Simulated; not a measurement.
Molecular dynamics of C2H8AlN (part 1 of 2)

System: C2H8AlN, SMILES C[N](C)[AlH2].
Method: RKS B3LYP/6-31G*.

It belongs to a series of runs on one base structure; here: dynamics from the last frame of an earlier run. Figures and captions count atoms from 1; the log counts them from 0 in places.

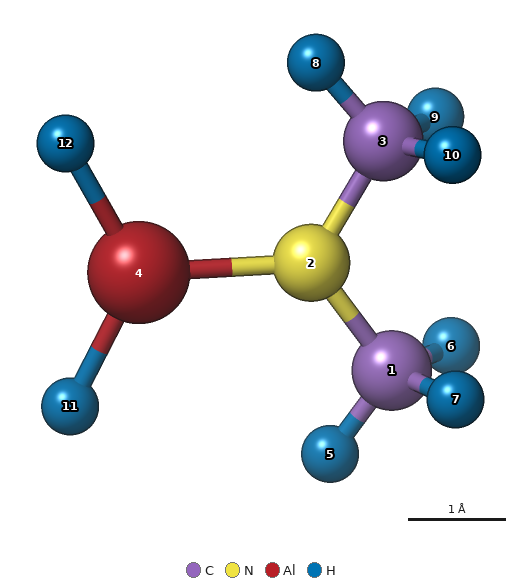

**Figure 1.** The structure as given in the input (ball-and-stick view, seen at a tilt; atoms are numbered from 1 in the order of the input). Sticks mark near contacts. Bond lengths as drawn: Al–H 1.60 to 1.62 Å, Al–N 1.80 Å, C–H 1.08 to 1.11 Å and C–N 1.46 to 1.47 Å.

## Summary

```json
{"quantity": "outcome", "value": "finished"}
{"quantity": "mean temperature over the second half", "value": "253 K"}
{"quantity": "trajectory", "value": "150 steps, 75 fs"}
{"quantity": "ensemble", "value": "nve"}
{"quantity": "temperature in the input", "value": "500.0 K"}
{"quantity": "time step", "value": "0.5 fs"}
{"quantity": "potential energy (last step)", "value": "−10291.6322 eV"}
{"quantity": "mean-field energy (last step)", "value": "−10291.6322 eV"}
{"quantity": "largest force (length of the vector) (last step)", "value": "2.500 eV/Å"}
{"quantity": "hardware", "value": "1 thread of Intel Xeon @ 2.90GHz (Ice Lake), 12 GiB of memory available, shared host"}
{"quantity": "wall time", "value": "6.9 min"}
{"quantity": "peak memory", "value": "0.16 GiB"}
```

So short a trajectory is not equilibrated.

## The input
```yaml
crystal:
  periodic: [false, false, false]
  atoms:
    - { symbol: C, position_ang: [-0.100489, 1.268491, -0.573732] }
    - { symbol: "N", position_ang: [0.051611, -0.083339, -0.045812] }
    - { symbol: C, position_ang: [0.882818, -0.145233, 1.167862] }
    - { symbol: Al, position_ang: [-0.826773, -1.505948, -0.699329] }
    - { symbol: H, position_ang: [-0.871598, 1.276571, -1.369331] }
    - { symbol: H, position_ang: [-0.385031, 1.977893, 0.188379] }
    - { symbol: H, position_ang: [0.857887, 1.591524, -1.011932] }
    - { symbol: H, position_ang: [0.873987, -1.165902, 1.565146] }
    - { symbol: H, position_ang: [0.484609, 0.539539, 1.948271] }
    - { symbol: H, position_ang: [1.883026, 0.162338, 0.893214] }
    - { symbol: H, position_ang: [-1.842581, -1.269476, -1.915429] }
    - { symbol: H, position_ang: [-0.522502, -2.931477, 0.005026] }
basis:
  gaussian: { orbitals: "6-31G*" }
hamiltonian:
  xc: b3lyp
md:
  timestep: 0.5
  n_steps: 150
  ensemble: nve
  temperature: 500.0
  initial_velocities: maxwell_boltzmann
  seed: 687461
scf:
  lower_state_search: "off"
```

Launched with:
```bash
dft run input.yaml --threads 1 --pin off --max-ram 2048MiB --backend cpu --events-out ev --progress --plain --runs-dir out
```

## The program's output
```
Engine: dft, x86_64-unknown-linux-gnu
Functional definition: B3LYP
  parameter a0 = 0.2
  parameter ax = 0.72
  parameter ac = 0.81
  exchange = (1 - a0 - ax)*slater_x + ax*b88_x + a0*exact_x
  correlation = (1 - ac)*vwn_rpa_c + ac*lyp_c
these checks for a lower state are left out or cut short: stability, starts, cluster_reference, orbital_swaps, neighbouring_geometries, increment
937 factors; integrals over basis functions are off by at most 4.9e-4 eV
mean field evaluation 1: about -10284.0942 eV, gradient 5.8e1 eV
mean field evaluation 2: about -10254.4133 eV, gradient 1.1e2 eV
mean field evaluation 4: about -10291.7214 eV, gradient 6.7e0 eV
mean field evaluation 8: about -10291.8358 eV, gradient 4.9e-2 eV
mean field evaluation 16: about -10291.8358 eV, gradient 1.9e-6 eV
mean field -10291.83584484 eV, -378.2179912410 hartree, gradient 1.9e-6 eV, S^2 0.000000; 0 other end points of the search recorded, 0 dependent functions left out
the calculation of the forces begins
reference -10291.83610165 eV, -378.2180006786 hartree; 20, 20 occupied and 60, 60 virtual orbitals, 937 factors
md step     0: t =     0.00 fs  T =   500.0 K  F+E_penalty+E_count = -10291.83584484 eV  E_kin = 0.646300 eV  conserved = -10291.18954485 eV  (14 SCF iters)
these checks for a lower state are left out or cut short: stability, starts, cluster_reference, orbital_swaps, neighbouring_geometries, increment
937 factors; integrals over basis functions are off by at most 4.9e-4 eV
mean field -10291.82261266 eV, -378.2175049673 hartree, gradient 2.4e-6 eV, S^2 0.000000; 0 other end points of the search recorded, 0 dependent functions left out
the calculation of the forces begins
reference -10291.82286983 eV, -378.2175144182 hartree; 20, 20 occupied and 60, 60 virtual orbitals, 937 factors
md step     1: t =     0.50 fs  T =   489.8 K  F+E_penalty+E_count = -10291.82261266 eV  E_kin = 0.633122 eV  conserved = -10291.18949043 eV  (18 SCF iters)
[... from here on the SCF iterations and repeated set-up lines of each step are left out, up to the last step ...]
md step     2: t =     1.00 fs  T =   471.9 K  F+E_penalty+E_count = -10291.79930163 eV  E_kin = 0.609938 eV  conserved = -10291.18936396 eV  (18 SCF iters)
md step     3: t =     1.50 fs  T =   447.7 K  F+E_penalty+E_count = -10291.76783289 eV  E_kin = 0.578653 eV  conserved = -10291.18917995 eV  (18 SCF iters)
md step     4: t =     2.00 fs  T =   419.4 K  F+E_penalty+E_count = -10291.73107609 eV  E_kin = 0.542120 eV  conserved = -10291.18895604 eV  (18 SCF iters)
md step     5: t =     2.50 fs  T =   389.8 K  F+E_penalty+E_count = -10291.69254817 eV  E_kin = 0.503829 eV  conserved = -10291.18871918 eV  (18 SCF iters)
md step     6: t =     3.00 fs  T =   361.6 K  F+E_penalty+E_count = -10291.65597230 eV  E_kin = 0.467467 eV  conserved = -10291.18850508 eV  (18 SCF iters)
md step     7: t =     3.50 fs  T =   337.6 K  F+E_penalty+E_count = -10291.62470147 eV  E_kin = 0.436349 eV  conserved = -10291.18835281 eV  (18 SCF iters)
md step     8: t =     4.00 fs  T =   319.4 K  F+E_penalty+E_count = -10291.60110847 eV  E_kin = 0.412815 eV  conserved = -10291.18829304 eV  (18 SCF iters)
md step     9: t =     4.50 fs  T =   307.7 K  F+E_penalty+E_count = -10291.58611161 eV  E_kin = 0.397774 eV  conserved = -10291.18833798 eV  (18 SCF iters)
md step    10: t =     5.00 fs  T =   302.1 K  F+E_penalty+E_count = -10291.57899611 eV  E_kin = 0.390521 eV  conserved = -10291.18847489 eV  (19 SCF iters)
md step    11: t =     5.50 fs  T =   300.9 K  F+E_penalty+E_count = -10291.57763511 eV  E_kin = 0.388971 eV  conserved = -10291.18866390 eV  (19 SCF iters)
md step    12: t =     6.00 fs  T =   301.9 K  F+E_penalty+E_count = -10291.57912571 eV  E_kin = 0.390281 eV  conserved = -10291.18884512 eV  (20 SCF iters)
md step    13: t =     6.50 fs  T =   303.1 K  F+E_penalty+E_count = -10291.58072764 eV  E_kin = 0.391774 eV  conserved = -10291.18895411 eV  (20 SCF iters)
md step    14: t =     7.00 fs  T =   303.2 K  F+E_penalty+E_count = -10291.58084992 eV  E_kin = 0.391904 eV  conserved = -10291.18894625 eV  (20 SCF iters)
md step    15: t =     7.50 fs  T =   302.4 K  F+E_penalty+E_count = -10291.57970100 eV  E_kin = 0.390877 eV  conserved = -10291.18882410 eV  (20 SCF iters)
md step    16: t =     8.00 fs  T =   302.1 K  F+E_penalty+E_count = -10291.57920320 eV  E_kin = 0.390553 eV  conserved = -10291.18864991 eV  (19 SCF iters)
md step    17: t =     8.50 fs  T =   304.4 K  F+E_penalty+E_count = -10291.58201112 eV  E_kin = 0.393486 eV  conserved = -10291.18852490 eV  (19 SCF iters)
md step    18: t =     9.00 fs  T =   310.6 K  F+E_penalty+E_count = -10291.58996869 eV  E_kin = 0.401432 eV  conserved = -10291.18853665 eV  (19 SCF iters)
md step    19: t =     9.50 fs  T =   320.4 K  F+E_penalty+E_count = -10291.60279709 eV  E_kin = 0.414091 eV  conserved = -10291.18870561 eV  (19 SCF iters)
md step    20: t =    10.00 fs  T =   331.7 K  F+E_penalty+E_count = -10291.61779168 eV  E_kin = 0.428818 eV  conserved = -10291.18897408 eV  (19 SCF iters)
md step    21: t =    10.50 fs  T =   341.5 K  F+E_penalty+E_count = -10291.63069725 eV  E_kin = 0.441454 eV  conserved = -10291.18924286 eV  (18 SCF iters)
md step    22: t =    11.00 fs  T =   346.4 K  F+E_penalty+E_count = -10291.63722282 eV  E_kin = 0.447798 eV  conserved = -10291.18942489 eV  (18 SCF iters)
md step    23: t =    11.50 fs  T =   344.2 K  F+E_penalty+E_count = -10291.63440763 eV  E_kin = 0.444932 eV  conserved = -10291.18947573 eV  (18 SCF iters)
md step    24: t =    12.00 fs  T =   334.2 K  F+E_penalty+E_count = -10291.62135118 eV  E_kin = 0.431956 eV  conserved = -10291.18939517 eV  (18 SCF iters)
md step    25: t =    12.50 fs  T =   317.2 K  F+E_penalty+E_count = -10291.59925787 eV  E_kin = 0.410046 eV  conserved = -10291.18921190 eV  (18 SCF iters)
md step    26: t =    13.00 fs  T =   295.6 K  F+E_penalty+E_count = -10291.57100093 eV  E_kin = 0.382031 eV  conserved = -10291.18896946 eV  (18 SCF iters)
md step    27: t =    13.50 fs  T =   272.1 K  F+E_penalty+E_count = -10291.54043168 eV  E_kin = 0.351716 eV  conserved = -10291.18871541 eV  (18 SCF iters)
md step    28: t =    14.00 fs  T =   250.0 K  F+E_penalty+E_count = -10291.51160478 eV  E_kin = 0.323109 eV  conserved = -10291.18849586 eV  (18 SCF iters)
md step    29: t =    14.50 fs  T =   231.8 K  F+E_penalty+E_count = -10291.48803447 eV  E_kin = 0.299686 eV  conserved = -10291.18834818 eV  (19 SCF iters)
md step    30: t =    15.00 fs  T =   219.6 K  F+E_penalty+E_count = -10291.47208700 eV  E_kin = 0.283790 eV  conserved = -10291.18829654 eV  (19 SCF iters)
md step    31: t =    15.50 fs  T =   213.7 K  F+E_penalty+E_count = -10291.46459670 eV  E_kin = 0.276250 eV  conserved = -10291.18834636 eV  (19 SCF iters)
md step    32: t =    16.00 fs  T =   213.8 K  F+E_penalty+E_count = -10291.46478527 eV  E_kin = 0.276303 eV  conserved = -10291.18848191 eV  (19 SCF iters)
md step    33: t =    16.50 fs  T =   218.1 K  F+E_penalty+E_count = -10291.47052884 eV  E_kin = 0.281864 eV  conserved = -10291.18866494 eV  (19 SCF iters)
md step    34: t =    17.00 fs  T =   224.5 K  F+E_penalty+E_count = -10291.47897285 eV  E_kin = 0.290132 eV  conserved = -10291.18884057 eV  (19 SCF iters)
md step    35: t =    17.50 fs  T =   230.9 K  F+E_penalty+E_count = -10291.48739797 eV  E_kin = 0.298448 eV  conserved = -10291.18895038 eV  (19 SCF iters)
md step    36: t =    18.00 fs  T =   236.1 K  F+E_penalty+E_count = -10291.49411456 eV  E_kin = 0.305158 eV  conserved = -10291.18895606 eV  (19 SCF iters)
md step    37: t =    18.50 fs  T =   240.0 K  F+E_penalty+E_count = -10291.49903190 eV  E_kin = 0.310169 eV  conserved = -10291.18886312 eV  (19 SCF iters)
md step    38: t =    19.00 fs  T =   243.6 K  F+E_penalty+E_count = -10291.50355550 eV  E_kin = 0.314828 eV  conserved = -10291.18872772 eV  (19 SCF iters)
md step    39: t =    19.50 fs  T =   248.4 K  F+E_penalty+E_count = -10291.50972708 eV  E_kin = 0.321094 eV  conserved = -10291.18863308 eV  (20 SCF iters)
md step    40: t =    20.00 fs  T =   255.6 K  F+E_penalty+E_count = -10291.51897881 eV  E_kin = 0.330337 eV  conserved = -10291.18864177 eV  (20 SCF iters)
md step    41: t =    20.50 fs  T =   264.9 K  F+E_penalty+E_count = -10291.53119662 eV  E_kin = 0.342437 eV  conserved = -10291.18875970 eV  (20 SCF iters)
md step    42: t =    21.00 fs  T =   275.2 K  F+E_penalty+E_count = -10291.54461015 eV  E_kin = 0.355669 eV  conserved = -10291.18894095 eV  (20 SCF iters)
md step    43: t =    21.50 fs  T =   284.2 K  F+E_penalty+E_count = -10291.55645715 eV  E_kin = 0.367335 eV  conserved = -10291.18912167 eV  (20 SCF iters)
md step    44: t =    22.00 fs  T =   289.9 K  F+E_penalty+E_count = -10291.56394256 eV  E_kin = 0.374692 eV  conserved = -10291.18925039 eV  (19 SCF iters)
md step    45: t =    22.50 fs  T =   290.7 K  F+E_penalty+E_count = -10291.56504620 eV  E_kin = 0.375749 eV  conserved = -10291.18929670 eV  (19 SCF iters)
md step    46: t =    23.00 fs  T =   286.1 K  F+E_penalty+E_count = -10291.55902132 eV  E_kin = 0.369772 eV  conserved = -10291.18924947 eV  (19 SCF iters)
md step    47: t =    23.50 fs  T =   276.6 K  F+E_penalty+E_count = -10291.54659071 eV  E_kin = 0.357475 eV  conserved = -10291.18911526 eV  (19 SCF iters)
md step    48: t =    24.00 fs  T =   263.8 K  F+E_penalty+E_count = -10291.52984570 eV  E_kin = 0.340925 eV  conserved = -10291.18892040 eV  (19 SCF iters)
md step    49: t =    24.50 fs  T =   250.0 K  F+E_penalty+E_count = -10291.51183319 eV  E_kin = 0.323126 eV  conserved = -10291.18870695 eV  (19 SCF iters)
md step    50: t =    25.00 fs  T =   237.8 K  F+E_penalty+E_count = -10291.49589333 eV  E_kin = 0.307370 eV  conserved = -10291.18852331 eV  (19 SCF iters)
md step    51: t =    25.50 fs  T =   229.4 K  F+E_penalty+E_count = -10291.48490339 eV  E_kin = 0.296493 eV  conserved = -10291.18841059 eV  (19 SCF iters)
md step    52: t =    26.00 fs  T =   226.1 K  F+E_penalty+E_count = -10291.48062859 eV  E_kin = 0.292235 eV  conserved = -10291.18839365 eV  (19 SCF iters)
md step    53: t =    26.50 fs  T =   228.1 K  F+E_penalty+E_count = -10291.48333555 eV  E_kin = 0.294861 eV  conserved = -10291.18847468 eV  (19 SCF iters)
md step    54: t =    27.00 fs  T =   234.5 K  F+E_penalty+E_count = -10291.49175955 eV  E_kin = 0.303126 eV  conserved = -10291.18863371 eV  (19 SCF iters)
md step    55: t =    27.50 fs  T =   243.4 K  F+E_penalty+E_count = -10291.50343657 eV  E_kin = 0.314607 eV  conserved = -10291.18882939 eV  (19 SCF iters)
md step    56: t =    28.00 fs  T =   252.5 K  F+E_penalty+E_count = -10291.51536346 eV  E_kin = 0.326357 eV  conserved = -10291.18900673 eV  (19 SCF iters)
md step    57: t =    28.50 fs  T =   259.8 K  F+E_penalty+E_count = -10291.52486913 eV  E_kin = 0.335760 eV  conserved = -10291.18910892 eV  (19 SCF iters)
md step    58: t =    29.00 fs  T =   264.1 K  F+E_penalty+E_count = -10291.53048269 eV  E_kin = 0.341383 eV  conserved = -10291.18909993 eV  (20 SCF iters)
md step    59: t =    29.50 fs  T =   265.7 K  F+E_penalty+E_count = -10291.53245638 eV  E_kin = 0.343468 eV  conserved = -10291.18898852 eV  (20 SCF iters)
md step    60: t =    30.00 fs  T =   265.9 K  F+E_penalty+E_count = -10291.53258966 eV  E_kin = 0.343752 eV  conserved = -10291.18883761 eV  (20 SCF iters)
md step    61: t =    30.50 fs  T =   266.5 K  F+E_penalty+E_count = -10291.53324560 eV  E_kin = 0.344506 eV  conserved = -10291.18873970 eV  (20 SCF iters)
md step    62: t =    31.00 fs  T =   268.6 K  F+E_penalty+E_count = -10291.53595013 eV  E_kin = 0.347187 eV  conserved = -10291.18876290 eV  (20 SCF iters)
md step    63: t =    31.50 fs  T =   271.9 K  F+E_penalty+E_count = -10291.54036831 eV  E_kin = 0.351461 eV  conserved = -10291.18890685 eV  (19 SCF iters)
md step    64: t =    32.00 fs  T =   274.8 K  F+E_penalty+E_count = -10291.54430180 eV  E_kin = 0.355197 eV  conserved = -10291.18910526 eV  (19 SCF iters)
md step    65: t =    32.50 fs  T =   274.9 K  F+E_penalty+E_count = -10291.54467229 eV  E_kin = 0.355400 eV  conserved = -10291.18927199 eV  (19 SCF iters)
md step    66: t =    33.00 fs  T =   270.4 K  F+E_penalty+E_count = -10291.53883026 eV  E_kin = 0.349483 eV  conserved = -10291.18934755 eV  (19 SCF iters)
md step    67: t =    33.50 fs  T =   260.1 K  F+E_penalty+E_count = -10291.52549457 eV  E_kin = 0.336178 eV  conserved = -10291.18931622 eV  (19 SCF iters)
md step    68: t =    34.00 fs  T =   244.4 K  F+E_penalty+E_count = -10291.50505089 eV  E_kin = 0.315857 eV  conserved = -10291.18919351 eV  (19 SCF iters)
md step    69: t =    34.50 fs  T =   224.6 K  F+E_penalty+E_count = -10291.47934799 eV  E_kin = 0.290338 eV  conserved = -10291.18900971 eV  (19 SCF iters)
md step    70: t =    35.00 fs  T =   203.0 K  F+E_penalty+E_count = -10291.45123607 eV  E_kin = 0.262436 eV  conserved = -10291.18879993 eV  (20 SCF iters)
md step    71: t =    35.50 fs  T =   182.1 K  F+E_penalty+E_count = -10291.42401063 eV  E_kin = 0.235411 eV  conserved = -10291.18859918 eV  (19 SCF iters)
md step    72: t =    36.00 fs  T =   164.3 K  F+E_penalty+E_count = -10291.40084409 eV  E_kin = 0.212404 eV  conserved = -10291.18844020 eV  (19 SCF iters)
md step    73: t =    36.50 fs  T =   151.6 K  F+E_penalty+E_count = -10291.38426130 eV  E_kin = 0.195913 eV  conserved = -10291.18834840 eV  (14 SCF iters)
md step    74: t =    37.00 fs  T =   145.0 K  F+E_penalty+E_count = -10291.37573162 eV  E_kin = 0.187393 eV  conserved = -10291.18833822 eV  (14 SCF iters)
md step    75: t =    37.50 fs  T =   144.7 K  F+E_penalty+E_count = -10291.37544150 eV  E_kin = 0.187031 eV  conserved = -10291.18841052 eV  (14 SCF iters)
md step    76: t =    38.00 fs  T =   149.9 K  F+E_penalty+E_count = -10291.38229281 eV  E_kin = 0.193743 eV  conserved = -10291.18855029 eV  (14 SCF iters)
md step    77: t =    38.50 fs  T =   158.9 K  F+E_penalty+E_count = -10291.39415435 eV  E_kin = 0.205428 eV  conserved = -10291.18872638 eV  (20 SCF iters)
md step    78: t =    39.00 fs  T =   169.8 K  F+E_penalty+E_count = -10291.40836683 eV  E_kin = 0.219473 eV  conserved = -10291.18889382 eV  (20 SCF iters)
md step    79: t =    39.50 fs  T =   180.6 K  F+E_penalty+E_count = -10291.42244888 eV  E_kin = 0.233445 eV  conserved = -10291.18900341 eV  (20 SCF iters)
md step    80: t =    40.00 fs  T =   190.2 K  F+E_penalty+E_count = -10291.43483756 eV  E_kin = 0.245814 eV  conserved = -10291.18902309 eV  (20 SCF iters)
md step    81: t =    40.50 fs  T =   198.4 K  F+E_penalty+E_count = -10291.44534780 eV  E_kin = 0.256387 eV  conserved = -10291.18896038 eV  (20 SCF iters)
md step    82: t =    41.00 fs  T =   205.9 K  F+E_penalty+E_count = -10291.45502157 eV  E_kin = 0.266151 eV  conserved = -10291.18887008 eV  (20 SCF iters)
md step    83: t =    41.50 fs  T =   213.9 K  F+E_penalty+E_count = -10291.46529523 eV  E_kin = 0.276471 eV  conserved = -10291.18882430 eV  (19 SCF iters)
md step    84: t =    42.00 fs  T =   222.8 K  F+E_penalty+E_count = -10291.47691731 eV  E_kin = 0.288051 eV  conserved = -10291.18886604 eV  (19 SCF iters)
md step    85: t =    42.50 fs  T =   232.3 K  F+E_penalty+E_count = -10291.48931202 eV  E_kin = 0.300332 eV  conserved = -10291.18897960 eV  (19 SCF iters)
md step    86: t =    43.00 fs  T =   241.1 K  F+E_penalty+E_count = -10291.50079201 eV  E_kin = 0.311682 eV  conserved = -10291.18911022 eV  (19 SCF iters)
md step    87: t =    43.50 fs  T =   247.7 K  F+E_penalty+E_count = -10291.50935679 eV  E_kin = 0.320150 eV  conserved = -10291.18920634 eV  (18 SCF iters)
md step    88: t =    44.00 fs  T =   250.8 K  F+E_penalty+E_count = -10291.51347812 eV  E_kin = 0.324235 eV  conserved = -10291.18924345 eV  (18 SCF iters)
md step    89: t =    44.50 fs  T =   250.1 K  F+E_penalty+E_count = -10291.51251188 eV  E_kin = 0.323294 eV  conserved = -10291.18921815 eV  (18 SCF iters)
md step    90: t =    45.00 fs  T =   245.7 K  F+E_penalty+E_count = -10291.50678647 eV  E_kin = 0.317651 eV  conserved = -10291.18913533 eV  (18 SCF iters)
md step    91: t =    45.50 fs  T =   238.7 K  F+E_penalty+E_count = -10291.49754375 eV  E_kin = 0.308539 eV  conserved = -10291.18900457 eV  (18 SCF iters)
md step    92: t =    46.00 fs  T =   230.5 K  F+E_penalty+E_count = -10291.48678260 eV  E_kin = 0.297937 eV  conserved = -10291.18884563 eV  (18 SCF iters)
md step    93: t =    46.50 fs  T =   223.0 K  F+E_penalty+E_count = -10291.47694545 eV  E_kin = 0.288257 eV  conserved = -10291.18868832 eV  (19 SCF iters)
md step    94: t =    47.00 fs  T =   218.1 K  F+E_penalty+E_count = -10291.47044858 eV  E_kin = 0.281882 eV  conserved = -10291.18856639 eV  (19 SCF iters)
md step    95: t =    47.50 fs  T =   217.1 K  F+E_penalty+E_count = -10291.46916059 eV  E_kin = 0.280654 eV  conserved = -10291.18850677 eV  (19 SCF iters)
md step    96: t =    48.00 fs  T =   220.8 K  F+E_penalty+E_count = -10291.47398408 eV  E_kin = 0.285462 eV  conserved = -10291.18852241 eV  (19 SCF iters)
md step    97: t =    48.50 fs  T =   229.0 K  F+E_penalty+E_count = -10291.48465163 eV  E_kin = 0.296040 eV  conserved = -10291.18861122 eV  (19 SCF iters)
md step    98: t =    49.00 fs  T =   240.6 K  F+E_penalty+E_count = -10291.49977352 eV  E_kin = 0.311019 eV  conserved = -10291.18875460 eV  (19 SCF iters)
md step    99: t =    49.50 fs  T =   253.9 K  F+E_penalty+E_count = -10291.51714177 eV  E_kin = 0.328222 eV  conserved = -10291.18891950 eV  (19 SCF iters)
md step   100: t =    50.00 fs  T =   267.1 K  F+E_penalty+E_count = -10291.53426499 eV  E_kin = 0.345204 eV  conserved = -10291.18906062 eV  (19 SCF iters)
md step   101: t =    50.50 fs  T =   278.5 K  F+E_penalty+E_count = -10291.54907573 eV  E_kin = 0.359944 eV  conserved = -10291.18913141 eV  (19 SCF iters)
md step   102: t =    51.00 fs  T =   287.4 K  F+E_penalty+E_count = -10291.56062946 eV  E_kin = 0.371524 eV  conserved = -10291.18910554 eV  (19 SCF iters)
md step   103: t =    51.50 fs  T =   294.3 K  F+E_penalty+E_count = -10291.56946013 eV  E_kin = 0.380457 eV  conserved = -10291.18900297 eV  (19 SCF iters)
md step   104: t =    52.00 fs  T =   300.4 K  F+E_penalty+E_count = -10291.57723189 eV  E_kin = 0.388337 eV  conserved = -10291.18889455 eV  (19 SCF iters)
md step   105: t =    52.50 fs  T =   307.0 K  F+E_penalty+E_count = -10291.58565740 eV  E_kin = 0.396792 eV  conserved = -10291.18886499 eV  (20 SCF iters)
md step   106: t =    53.00 fs  T =   314.3 K  F+E_penalty+E_count = -10291.59524021 eV  E_kin = 0.406287 eV  conserved = -10291.18895313 eV  (20 SCF iters)
md step   107: t =    53.50 fs  T =   321.5 K  F+E_penalty+E_count = -10291.60470283 eV  E_kin = 0.415582 eV  conserved = -10291.18912101 eV  (20 SCF iters)
md step   108: t =    54.00 fs  T =   326.7 K  F+E_penalty+E_count = -10291.61153663 eV  E_kin = 0.422253 eV  conserved = -10291.18928333 eV  (20 SCF iters)
md step   109: t =    54.50 fs  T =   327.9 K  F+E_penalty+E_count = -10291.61325686 eV  E_kin = 0.423889 eV  conserved = -10291.18936789 eV  (20 SCF iters)
```
